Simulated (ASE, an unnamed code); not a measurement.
# Random rock-salt alloy of TaC and ZrC (64 atoms): cost and accuracy of settings

Aim: see how far forces, energy and pressure of random rock-salt alloy of TaC and ZrC (64 atoms) move when the settings change, and what each change costs. A setting counts as converged where the r.m.s. difference of forces stays under 1 % of the r.m.s. force.

Calculated with the unnamed code; Kohn-Sham DFT, PBE, PAW (set soft_2), plane waves.

### Step 1. The structure

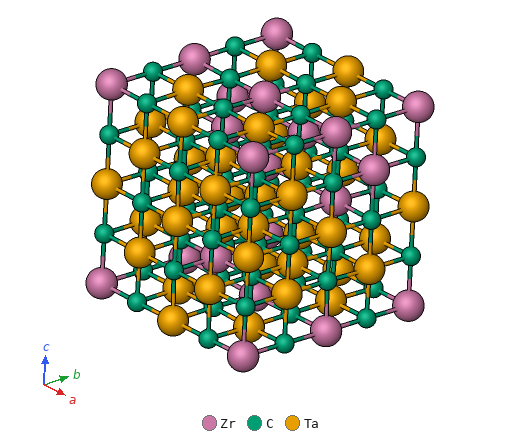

Start, viewed from a free direction; zirconium pink, carbon teal, tantalum orange. Some periodic images of atoms are drawn too.

The cell holds 64 atoms: 9 Zr, 32 C and 23 Ta. Its edges and angles: a = 9.048 Å, b = 9.048 Å, c = 9.048 Å, α = 90.0°, β = 90.0°, γ = 90.0°. It derives from TaC (rock-salt) and ZrC, repeated 2×2×2. Rock-salt TaC, 2 x 2 x 2 conventional cells, 9 of 32 Ta sites given to Zr at random (x = 0.281), lattice by Vegard's rule (a = 4.524 Å); not relaxed, displaced by a Gaussian of 0.02 Å.

What the set-up can't give: The host structure and its lattice constant were typed by rule, without a check against the phase diagram. The electron count is odd and the run has no spin polarisation. Spin–orbit coupling is left out, which matters for the levels of the heavy elements.

### Step 2. Plane-wave single point

The first run fixes the reference, at a cutoff of 420 eV.

File input.yaml:

```yaml
crystal:
  lattice:
    - [9.0482, 0.0, 0.0]
    - [0.0, 9.0482, 0.0]
    - [0.0, 0.0, 9.0482]
  atoms:
    - { symbol: Zr, position: [0.00134, 9.0e-05, 0.00377] }
    - { symbol: C, position: [0.25033, 0.0009, 0.99951] }
    - { symbol: Ta, position: [0.99948, 0.25122, 0.25265] }
    - { symbol: C, position: [0.24943, 0.24976, 0.2512] }
    - { symbol: Ta, position: [0.24758, 0.00516, 0.24704] }
    - { symbol: C, position: [0.00098, 0.00091, 0.25242] }
    - { symbol: Ta, position: [0.24957, 0.25051, 0.00356] }
    - { symbol: C, position: [0.00133, 0.25045, 0.00357] }
    - { symbol: Ta, position: [0.00259, 0.00062, 0.50278] }
    - { symbol: C, position: [0.24978, 0.0024, 0.49981] }
    - { symbol: Ta, position: [0.00255, 0.24906, 0.75096] }
    - { symbol: C, position: [0.25047, 0.24907, 0.74749] }
    - { symbol: Ta, position: [0.25076, 0.00118, 0.74705] }
    - { symbol: C, position: [0.0033, 0.99939, 0.7508] }
    - { symbol: Ta, position: [0.25158, 0.24928, 0.49971] }
    - { symbol: C, position: [0.00023, 0.25241, 0.4995] }
    - { symbol: Zr, position: [0.99952, 0.50353, 0.00169] }
    - { symbol: C, position: [0.25376, 0.50049, 0.99806] }
    - { symbol: Ta, position: [0.00023, 0.75091, 0.25025] }
    - { symbol: C, position: [0.24967, 0.75118, 0.24883] }
    - { symbol: Ta, position: [0.24722, 0.49976, 0.2476] }
    - { symbol: C, position: [0.99788, 0.49783, 0.25473] }
    - { symbol: Ta, position: [0.25534, 0.74862, 0.00149] }
    - { symbol: C, position: [0.99982, 0.74828, 0.0035] }
    - { symbol: Ta, position: [0.00213, 0.50161, 0.50039] }
    - { symbol: C, position: [0.24879, 0.49694, 0.49786] }
    - { symbol: Zr, position: [0.99941, 0.7488, 0.74947] }
    - { symbol: C, position: [0.25083, 0.75116, 0.75266] }
    - { symbol: Zr, position: [0.24905, 0.50183, 0.74789] }
    - { symbol: C, position: [0.00018, 0.50045, 0.74932] }
    - { symbol: Zr, position: [0.24955, 0.7505, 0.49707] }
    - { symbol: C, position: [0.00144, 0.74607, 0.49951] }
    - { symbol: Ta, position: [0.50381, 0.00208, 0.99948] }
    - { symbol: C, position: [0.75339, 0.00207, 0.99974] }
    - { symbol: Zr, position: [0.50261, 0.24763, 0.25537] }
    - { symbol: C, position: [0.74758, 0.25328, 0.25014] }
    - { symbol: Ta, position: [0.74751, 0.00106, 0.24754] }
    - { symbol: C, position: [0.49605, 0.99861, 0.25067] }
    - { symbol: Ta, position: [0.75335, 0.24821, 0.99708] }
    - { symbol: C, position: [0.50197, 0.24772, 0.00401] }
    - { symbol: Ta, position: [0.50317, 0.99809, 0.50074] }
    - { symbol: C, position: [0.74699, 0.00114, 0.49641] }
    - { symbol: Ta, position: [0.49799, 0.25112, 0.75478] }
    - { symbol: C, position: [0.75211, 0.24814, 0.74744] }
    - { symbol: Ta, position: [0.7508, 0.00101, 0.74793] }
    - { symbol: C, position: [0.4992, 0.9969, 0.75003] }
    - { symbol: Ta, position: [0.74732, 0.24982, 0.5014] }
    - { symbol: C, position: [0.49912, 0.24975, 0.49793] }
    - { symbol: Zr, position: [0.50225, 0.49924, 0.99868] }
    - { symbol: C, position: [0.75018, 0.50327, 0.9978] }
    - { symbol: Ta, position: [0.50169, 0.75135, 0.24511] }
    - { symbol: C, position: [0.75407, 0.75269, 0.24952] }
    - { symbol: Ta, position: [0.74994, 0.49873, 0.25144] }
    - { symbol: C, position: [0.50064, 0.49957, 0.25211] }
    - { symbol: Ta, position: [0.74901, 0.7483, 0.00054] }
    - { symbol: C, position: [0.50005, 0.74939, 0.99842] }
    - { symbol: Ta, position: [0.50334, 0.49882, 0.50068] }
    - { symbol: C, position: [0.74871, 0.50175, 0.49869] }
    - { symbol: Zr, position: [0.50001, 0.75011, 0.74992] }
    - { symbol: C, position: [0.74956, 0.75179, 0.7516] }
    - { symbol: Ta, position: [0.74611, 0.49789, 0.74599] }
    - { symbol: C, position: [0.49536, 0.49959, 0.74997] }
    - { symbol: Zr, position: [0.74835, 0.74649, 0.50434] }
    - { symbol: C, position: [0.50067, 0.75377, 0.50123] }
kpoints:
  mp_grid: { grid: [2, 2, 2] }
hamiltonian:
  xc: pbe
scf:
  occupations: { method: fermi_dirac, width: 0.05 }
output:
  forces: true
  stress: true
  populations: true
  dos:
    method: { smearing: { sigma: 0.1 } }
    de: 0.1
    projected: { site_lists: { C: [C], Ta: [Ta], Zr: [Zr] } }
  eigenvalues: true
  write_density: true
  write_potential: true
  volumetric_format: npy
  elf: true
```

Run with:

```bash
> dft run input.yaml --threads 4 --pin off --max-ram 8192MiB --backend cpu --events-out ev --progress --plain --runs-dir out
```

Numbers of over 12 decimals in the logs are rounded to 6 here.

Output:

```text
Engine: dft, x86_64-unknown-linux-gnu
Pseudopotentials: kind: paw
Pseudopotential: Zr, paw, valence charge 12, recommended cutoff 420 eV (normal), Zr.paw
Pseudopotential: C, paw, valence charge 4, recommended cutoff 420 eV (normal), C.paw
Pseudopotential: Ta, paw, valence charge 13, recommended cutoff 420 eV (normal), Ta.paw
Functional definition: PBE
  parameter kappa = 0.804
  parameter beta = 0.066725
  exchange = pbe_x(kappa = kappa, mu = beta*pi^2/3)
  correlation = pbe_c(beta = beta)
Crystal: 64 atoms, lattice volume = 740.775 Å³
Basis set: ecut = 420 eV, 14411 PW (Γ), exchange–correlation on 128×128×128 points (8 copies of the dense FFT grid, shifted against one another)
Bands: 332, of which v1, the nominal top of the filled ones, is band 268 counted from 1 (267 counted from 0)
Symmetry: 1 space group operations
Space group: P1 (ITA 1), of the structure as read, at distance tolerance 9.0e-5 Å
k-points: 8
Non-local potential: Zr, projectors of the file, l = 0: 3, l = 1: 2, l = 2: 2, l = 3: 2
Non-local potential: C, projectors of the file, l = 0: 2, l = 1: 2, l = 2: 1
Non-local potential: Ta, projectors of the file, l = 0: 3, l = 1: 2, l = 2: 2, l = 3: 1
PAW form: soft (Blöchl's): semilocal exchange-correlation on the pseudo side does not see the compensation charge
PAW one-centre angular grid: Zr, 590 points (default); XC on 64 Gauss nodes
PAW one-centre angular grid: C, 110 points (default); XC on 64 Gauss nodes
PAW one-centre angular grid: Ta, 590 points (default); XC on 64 Gauss nodes
Initial density: superposition of atomic densities (neutral atoms: chi_scale 0, normalization atom), corrected by the library's trained network
Initial wavefunctions: pseudopotential atomic-orbital guess
Functional: x = pbe(κ = 0.804, μ = 0.219515), c = pbe(β = 0.066725)
SCF iter   1: F=—  HF=-274167.009319 eV  |F-HF|=—  |Δ(HF+E_count)|=         —  Δρ=4.58e-3  dr2=8.01e-1  ethr=1.77e-3  ⟨swp⟩=5.4  Hψ=9695  notcnv=0  defer=253
preconditioner: auto → Kerker (q_TF=auto, 2.584 Å⁻¹)  [metal: Δε(μ)=0.013 eV  Ē_g=7.856 eV  σ=0.050 eV  W_gap=0.06  n_scr=202 (ndim 8)  ℏωp=22.8 eV  f_vac=0.000  D(μ)=51.48/eV (n_scr^D=586)]
SCF iter   2: F=—  HF=-274166.953545 eV  |F-HF|=—  |Δ(HF+E_count)|=   5.58e-2  Δρ=2.11e-3  dr2=1.58e-1  ethr=1.50e-4  ⟨swp⟩=1.0  Hψ=3056  notcnv=0  defer=258
SCF iter   3: F=—  HF=-274166.940187 eV  |F-HF|=—  |Δ(HF+E_count)|=   1.34e-2  Δρ=6.64e-4  dr2=1.30e-2  ethr=2.96e-5  ⟨swp⟩=2.0  Hψ=2396  notcnv=0  defer=258
SCF iter   4: F=—  HF=-274166.938776 eV  |F-HF|=—  |Δ(HF+E_count)|=   1.41e-3  Δρ=2.39e-4  dr2=6.53e-4  ethr=2.43e-6  ⟨swp⟩=2.1  Hψ=2948  notcnv=0  defer=258
SCF iter   5: F=—  HF=-274166.938674 eV  |F-HF|=—  |Δ(HF+E_count)|=   1.03e-4  Δρ=7.30e-5  dr2=6.00e-5  ethr=1.22e-7  ⟨swp⟩=2.0  Hψ=3403  notcnv=0  defer=258
SCF iter   6: F=—  HF=-274166.940242 eV  |F-HF|=—  |Δ(HF+E_count)|=   1.57e-3  Δρ=2.04e-5  dr2=5.40e-6  ethr=1.12e-8  ⟨swp⟩=2.0  Hψ=3619  notcnv=0  defer=262
SCF iter   7: F=—  HF=-274166.940242 eV  |F-HF|=—  |Δ(HF+E_count)|=   1.86e-7  Δρ=7.01e-6  dr2=5.53e-7  ethr=1.01e-9  ⟨swp⟩=2.0  Hψ=3349  notcnv=0  defer=262
SCF iter   8: F=-274166.940242 eV  HF=-274166.940242 eV  |F-HF|=3.89e-8  |Δ(HF+E_count)|=   3.39e-8  Δρ=2.33e-6  dr2=5.85e-8  ethr=1.87e-11  ⟨swp⟩=14.8  Hψ=18273  notcnv=0
SCF 1 converged in 8 iterations: F = -274166.940242 eV  dr2 = 5.85e-8
  greatest PAW one-centre occupation: 0.999 electrons in one spin orbital (limit 2), on the Ta atom at site 24 (counted from 0), in its partial waves of l = 0
SCF converged after 8 iterations
Free energy (F): -274166.940242 eV
Harris-Foulkes:  -274166.940242 eV  (|F-HF|=3.89e-8)
Internal energy: -274166.504613 eV  (E = F + TS)
E sigma→0 (E₀):  -274166.722427 eV
Entropy (-TS):   -0.435628 eV (-6.807 meV/atom)
Fermi energy:    18.430672 eV
--- Per-component energies (eV) ---
  E_band       = -1989.385170
  E_kinetic    = 14320.426152
  E_local      = -18260.697810  (includes V_loc(G=0)·N_el)
  E_nonlocal   = 1869.688796
  E_hartree    = 5995.970317
  E_xc         = -8070.875971
  E_vxc        = -8389.643421  (∫ρ·V_xc dr)
  E_paw        = -222869.107092  (= ΣΔE_a)
  E_vpaw       = -3521.108581  (= ΣTr[D̂ρ^β])
  E_aug_tail   = 0.003355  (compensation charges beyond the density's cutoff)
  E_ewald      = -47151.912361
  E_smearing   = -0.435628  (= −TS)
  E_closure    = 0.000000  (closes the sum)
  Σ components = -274166.940242   (vs F -274166.940242, Δ=0.00e0)
--- Forces (eV/Å), atoms counted from 1 ---
  atom   1  Zr    -0.14568773    -0.11626053    -0.52383232
  atom   2  C      0.78174161    -0.03178923     0.04823748
  atom   3  Ta    -0.15355193    -0.05730779     0.04213688
  atom   4  C     -0.45231847     0.17236295     0.11137767
  atom   5  Ta     0.30845526    -0.47598147     0.40330037
  atom   6  C     -0.17813976    -0.00395874     0.46970798
  atom   7  Ta     0.11674612    -0.00653887    -0.35100036
  atom   8  C     -0.07779956     0.06426216    -0.22870334
  atom   9  Ta    -0.46015100     0.20808951    -0.43788259
  atom  10  C     -0.01674842     0.36596839    -0.01806912
  atom  11  Ta    -0.26842097     0.13570315    -0.37605940
  atom  12  C      0.00486555    -0.58919973     0.16367491
  atom  13  Ta     0.04265016     0.07926910     0.53721193
  atom  14  C     -0.16421247     0.83741549    -0.56044949
[...]
atom  63  Zr     0.28388821     0.59089336    -1.06439805
  atom  64  C     -0.09915579    -0.33623736    -1.15041851
  max |Σ_I F_I| component: 1.25e-5 eV/Å
--- Stress (GPa, compression-positive) ---
        2.697402      -0.079494       0.051136
       -0.079494       2.735372       0.088061
        0.051136       0.088061       2.597305
  P = ⅓ Tr σ = 2.6767 GPa (26.767 kbar)
--- Band table (eV; the first three rows and the last of 8) ---
  k-point 0: bands = ["-50.1534", "-50.1505", "-50.1442", "-50.1432", [... 316 levels ...], "21.7341", "21.7442", "21.7568", "21.7638", "21.7692", "21.8155", "21.8434", "21.8623", "21.8767", "21.9148", "21.9249", "21.9777"]
[...]
--- Löwdin populations: 64 sites ---
  site symbol       q [e]
     0     Zr     11.3395
     1      C      4.8000
     2     Ta     12.1104
[...]
63      C      4.7643
  spilling = 0.003218 (of n_electrons = 535.000000)
```

The job ended after 71 s (4 threads of Intel Xeon 6975P-C (Granite Rapids), shared host; peak memory 5.1 GiB).

Read from the output:

| Item | Value |
| --- | --- |
| free energy | -274166.9402 eV |
| free energy per atom | -4283.8584 eV/atom |
| SCF cycles | 8 |
| pressure | 2.677 GPa |
| r.m.s. force component | 0.4421 eV/Å |
| longest force | 1.669 eV/Å |
| Fermi energy | 18.43 eV |
| levels partly filled by over 2 per cent | 75 |
| spilling of the projection | 0.003218 |

The r.m.s. force component of 0.44 eV/Å and the pressure of 2.7 GPa set the scale for the differences below.

### Step 3. Cutoff 600 eV

A higher cutoff tests whether the basis of the reference is converged. It goes from 420 to 600 eV.

input.yaml: that of step 2 with these lines changed.

```diff
@@ -22,5 +22,3 @@
   eigenvalues: true
-  write_density: true
-  write_potential: true
-  volumetric_format: npy
-  elf: true
+basis:
+  ecutwfc: "600 eV"
```

Output:

```text
[...]
Crystal: 64 atoms, lattice volume = 740.775 Å³
Basis set: ecut = 600 eV, 24837 PW (Γ), exchange–correlation on 150×150×150 points (8 copies of the dense FFT grid, shifted against one another)
Bands: 332, of which v1, the nominal top of the filled ones, is band 268 counted from 1 (267 counted from 0)
Symmetry: 1 space group operations
[...]
k-points: 8
[...]
SCF iter   1: F=—  HF=-274167.119711 eV  |F-HF|=—  |Δ(HF+E_count)|=         —  Δρ=4.63e-3  dr2=8.04e-1  ethr=1.77e-3  ⟨swp⟩=5.4  Hψ=9702  notcnv=0  defer=255
[...]
SCF iter   7: F=—  HF=-274167.046414 eV  |F-HF|=—  |Δ(HF+E_count)|=   2.68e-7  Δρ=6.11e-6  dr2=4.12e-7  ethr=1.04e-9  ⟨swp⟩=2.0  Hψ=3200  notcnv=0  defer=263
SCF iter   8: F=-274167.046414 eV  HF=-274167.046414 eV  |F-HF|=2.96e-8  |Δ(HF+E_count)|=   1.60e-8  Δρ=1.96e-6  dr2=4.42e-8  ethr=1.87e-11  ⟨swp⟩=11.0  Hψ=11234  notcnv=0
SCF 1 converged in 8 iterations: F = -274167.046414 eV  dr2 = 4.42e-8
[...]
SCF converged after 8 iterations
Free energy (F): -274167.046414 eV
[...]
Internal energy: -274166.610711 eV  (E = F + TS)
E sigma→0 (E₀):  -274166.828562 eV
Entropy (-TS):   -0.435703 eV (-6.808 meV/atom)
Fermi energy:    18.430337 eV
[...]
Σ components = -274167.046414   (vs F -274167.046414, Δ=0.00e0)
--- Forces (eV/Å), atoms counted from 1 ---
  atom   1  Zr    -0.14579200    -0.11622260    -0.52356793
  atom   2  C      0.78176316    -0.03172730     0.04838051
  atom   3  Ta    -0.15341101    -0.05710029     0.04242437
  atom   4  C     -0.45281491     0.17198256     0.11150168
[...]
atom  64  C     -0.09889836    -0.33548296    -1.15022300
  max |Σ_I F_I| component: 1.71e-5 eV/Å
--- Stress (GPa, compression-positive) ---
        2.682677      -0.079490       0.051038
       -0.079490       2.720284       0.088101
        0.051038       0.088101       2.582331
  P = ⅓ Tr σ = 2.6618 GPa (26.618 kbar)
--- Band table (eV; the first three rows and the last of 8) ---
[...]
--- Löwdin populations: 64 sites ---
  site symbol       q [e]
     0     Zr     11.3397
     1      C      4.7998
     2     Ta     12.1105
[...]
63      C      4.7641
  spilling = 0.003224 (of n_electrons = 535.000000)
```

The job ended after 1.8 min (4 threads; peak memory 5.5 GiB; 5.7 min of CPU time).

The program notes that it cut back its work space to fit the memory limit.

Forces differ from the reference by 0.40 meV/Å r.m.s., 0.090 % of their size, well within a tolerance of 1 %; the energy by -1.7 meV/atom. It took 1.8 min and 8 cycles; the reference's time can't be set against it, since the two runs asked for unlike analyses.

### Step 4. Γ point alone

Dropping to Γ tests how far the cell itself samples the zone.

input.yaml: that of step 3 with these lines changed.

```diff
@@ -8,3 +8,3 @@
 kpoints:
-  mp_grid: { grid: [2, 2, 2] }
+  mp_grid: { grid: [1, 1, 1] }
 hamiltonian:
@@ -22,3 +22 @@
   eigenvalues: true
-basis:
-  ecutwfc: "600 eV"
```

Output:

```text
[...]
Crystal: 64 atoms, lattice volume = 740.775 Å³
Basis set: ecut = 420 eV, 14411 PW (Γ), exchange–correlation on 128×128×128 points (8 copies of the dense FFT grid, shifted against one another)
Bands: 332, of which v1, the nominal top of the filled ones, is band 268 counted from 1 (267 counted from 0)
Symmetry: 1 space group operations
[...]
k-points: 1
[...]
SCF iter   1: F=—  HF=-274170.141350 eV  |F-HF|=—  |Δ(HF+E_count)|=         —  Δρ=1.11e-2  dr2=1.38e0  ethr=1.77e-3  ⟨swp⟩=5.0  Hψ=1242  notcnv=0  defer=13
[...]
SCF iter   8: F=-274169.882108 eV  HF=-274169.882108 eV  |F-HF|=2.70e-8  |Δ(HF+E_count)|=   1.48e-7  Δρ=1.78e-6  dr2=3.87e-8  ethr=1.87e-11  ⟨swp⟩=11.0  Hψ=1394  notcnv=0
SCF 1 converged in 8 iterations: F = -274169.882108 eV  dr2 = 3.87e-8
[...]
SCF converged after 8 iterations
Free energy (F): -274169.882108 eV
[...]
Internal energy: -274169.747340 eV  (E = F + TS)
E sigma→0 (E₀):  -274169.814724 eV
Entropy (-TS):   -0.134769 eV (-2.106 meV/atom)
Fermi energy:    18.509824 eV
[...]
--- Forces (eV/Å), atoms counted from 1 ---
  atom   1  Zr     0.04536535    -0.39466702    -0.69538374
  atom   2  C      0.97127209    -0.06024067    -0.00682642
  atom   3  Ta    -0.17161309    -0.07509675    -0.13853689
  atom   4  C     -0.66077712     0.21337993    -0.03449224
  atom   5  Ta     0.30528264    -0.82887007     0.20121050
  atom   6  C     -0.23798257    -0.00856833     0.63824604
  atom   7  Ta     0.11939045     0.20927619    -0.49062370
  atom   8  C     -0.08489169     0.13035807    -0.29230078
  atom   9  Ta    -0.44580553    -0.24097162    -0.20069041
  atom  10  C     -0.07303932     0.40618880    -0.04970434
  atom  11  Ta     0.08396391     0.34433769    -0.28297507
  atom  12  C      0.08295372    -0.54103784     0.32565349
  atom  13  Ta    -0.02501240    -0.53406450     0.69861208
  atom  14  C     -0.32969206     0.88470156    -0.67612022
[...]
atom  63  Zr     0.27921537     0.83234512    -0.85611847
  atom  64  C     -0.14318192    -0.51267931    -1.18922065
  max |Σ_I F_I| component: 3.98e-5 eV/Å
--- Stress (GPa, compression-positive) ---
        0.295831      -0.009417       0.094672
       -0.009417       0.416780       0.145652
        0.094672       0.145652       0.453620
  P = ⅓ Tr σ = 0.3887 GPa (3.887 kbar)
--- Band table (eV) ---
[...]
--- Löwdin populations: 64 sites ---
  site symbol       q [e]
     0     Zr     11.3455
     1      C      4.8270
     2     Ta     12.0613
[...]
63      C      4.7772
  spilling = 0.003299 (of n_electrons = 535.000000)
```

Run time: 7.8 s. Hardware: 4 threads; peak memory 1.1 GiB.

Forces differ from the reference by 229 meV/Å r.m.s., 52 % of their size, far over a tolerance of 1 %; the energy by -46 meV/atom and the pressure by -2.3 GPa. The setting is coarser than the default on purpose.

(Continued in part 2 of 3.)

[Logs are printed without paths, hosts, clocks, repeated set-up lines and the standing remarks that a program may print on its own settings, such as how far it seeks lower states.]

[Hosts, paths, dates, database ids (printed as entryN), source tags and the programs' standing remarks are cut or masked in the printed files.]
